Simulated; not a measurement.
# Atoms in PtBr₂

PtBr₂ (space group P4₂/mnm, No. 136), a = 6.758 Å and c = 3.592 Å. This is the relaxed structure, by LDA.

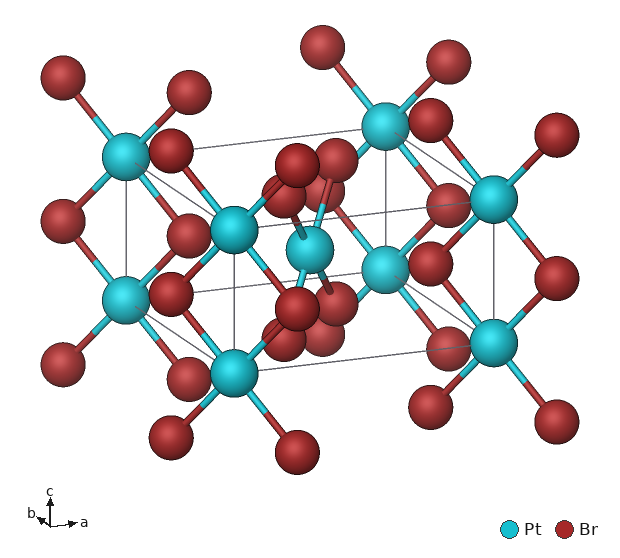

The frame is the conventional cell. Atoms beyond the cell are drawn where they complete the neighbours of those inside.

**By how many Br atoms is Pt surrounded, and in which shape?** Four Br, in a flat square, 2.43 Å away.

**And seen from Br: to which atoms is it bound?** To two Pt.

**Which formula do these two numbers give?** Each Pt has 4 bonds to Br and each Br has 2 to Pt, so there are 4/2 = 2 Br for each Pt: PtBr₂.

The structure was constructed for the calculation and doesn't come from an experiment.

Cost of the run (cell relaxation, LDA, PtBr2, 6 atoms, k-mesh 4×4×8, cutoff 420 eV): 4.1 s of wall time on 4 threads of Intel Xeon Platinum 8488C (Sapphire Rapids), shared host.
